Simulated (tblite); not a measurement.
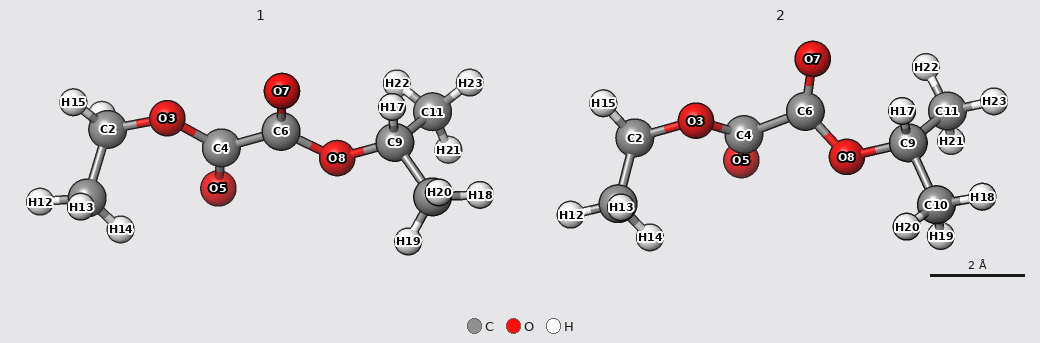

Two geometries of C₇H₁₂O₄, drawn at one scale. One is the start of a relaxation, the other its converged end. A ball-and-stick model, seen at a tilt.

Computed with GFN2-xTB geometry optimisation, gas phase in tblite. 

> Which one is relaxed?

Structure 2 is the relaxed one. The atom that moves furthest after the best rigid fit is an H atom (1.38 Å). By element the largest moves are H 1.38 Å, O 1.10 Å, C 0.53 Å. Near-neighbour distances that change, for instance: C–O 1.401 → 1.321 Å, C–C 1.466 → 1.543 Å, C–O 1.274 → 1.201 Å, C–O 1.392 → 1.434 Å. Bond angles that change, for instance: C–C–O 122.3° → 110.1°, O–C–C 115.3° → 106.6°, O–C–O 118.4° → 126.6°. Groups turn about C–C by about 55°, C–C by about 50°, C–O by about 35°. After 155 geometry steps the energy has fallen by 32.5 kcal/mol. The run took 1.2 s on 1 thread of Arm Neoverse V2, with other jobs on the host.
